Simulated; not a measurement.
Pt (Fm-3m, No. 225): the geometry given to an electronic-structure calculation, possibly off equilibrium.

```
Pt
1.0
     3.92000    0.00000    0.00000
     0.00000    3.92000    0.00000
     0.00000    0.00000    3.92000
Pt
4
Direct
  0.00000 0.00000 0.00000
  0.00000 0.50000 0.50000
  0.50000 0.00000 0.50000
  0.50000 0.50000 0.00000
```

What will a HAADF-like image along [001] show? The image is simulated as a sum over atoms of Z^1.6, blurred by a 1.30 Å probe (no channelling). The probe carries 25 % of its weight in a tail 2.5 times as wide. A slight drift was added.

Answer. The columns repeat on a square net with a repeat of 1.96 Å (plane group p4mm). All columns are alike (Pt). The shortest distance between visible columns is 1.96 Å in projection. Along the beam the structure repeats every 3.92 Å (by the cell; the image doesn't show it).

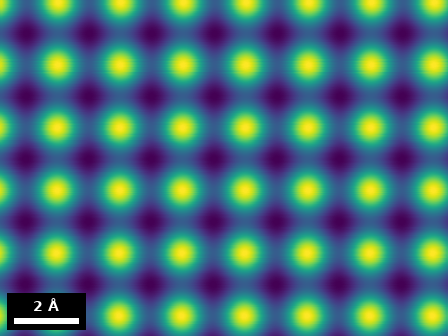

The simulated image.

A run of the PBE single point behind this took 1.2 s on 2 threads (processor not recorded). The program was a development build.
